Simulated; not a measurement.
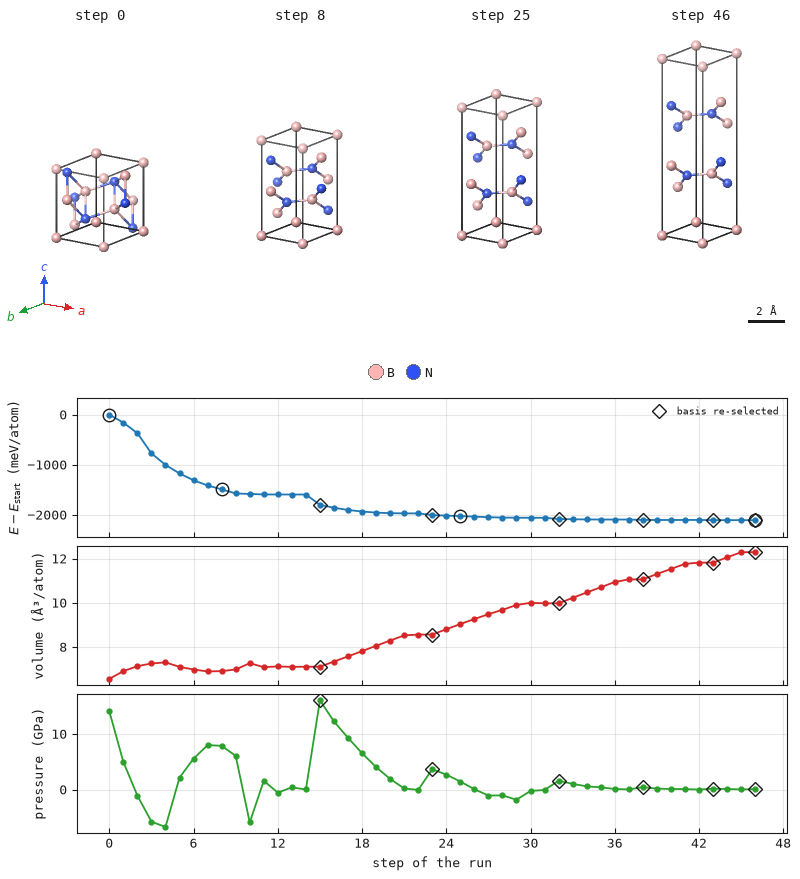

Frames of a relaxation of crystalline B₃N₂ (built on the A-type sesquioxide_164 type) (coarse preliminary run), marked on the history of the run. A ball-and-stick model of the cell of the calculation, seen from a free direction.

Case: anti-A-type sesquioxide type (P-3m1, No. 164).

Level of theory: DFT PBE, scalar-relativistic, plane waves, PAW. (plane-wave cutoff 420 eV; k-point mesh 6 × 6 × 4; occupations gaussian; smearing width 0.1 eV; no spin polarisation; cell and atoms relaxed; force threshold 0.04 eV/Å; at most 70 steps)

Question: What happens along the run?

Answer: After 40 accepted moves (46 points after the start) the energy has fallen by 2108 meV per atom. The largest force component goes from 2.7 to 0.0053 eV/Å. The pressure goes from 14.08 to 0.09 GPa. The SCF was repeated 6 times at an unchanged geometry on a basis and grid sized afresh for the cell, which shifted the energy by 206 meV per atom at most. The largest moves relative to the cell, 0.99 Å, are those of N atoms. By element the largest moves are N 0.99 Å, B 0.29 Å. The drawn cell changes as follows: a = b 2.898 → 2.474 Å (−14.6 %), c 4.508 → 11.594 Å (+157.2 %); the volume changes by +87.5 %. Among the contacts that change: B–N 1.803 → 3.933 Å, B–N 2.005 → 4.089 Å, B–B 2.123 → 4.185 Å, B–B 2.315 → 4.087 Å. Near contacts open: B–N (1.80 → 3.93 Å). Among the angles between lasting bonds that change: N–B–N 112.3° → 120.0°, B–N–B 112.3° → 120.0°. The space group stays P-3m1 (No. 164). The run took 58 s on 1 thread of Arm Neoverse V1, with other jobs on the host, peak memory 0.32 GiB. Energy changes below include the shifts from bases selected anew. From step 0 to 8: N atoms move most (0.55 Å), volume +5.3 %, energy −1492 meV per atom. From step 8 to 25: B atoms move most (0.25 Å), volume +30.9 %, energy −533 meV per atom. From step 25 to 46: B atoms move most (0.21 Å), volume +36.0 %, energy −82.8 meV per atom.
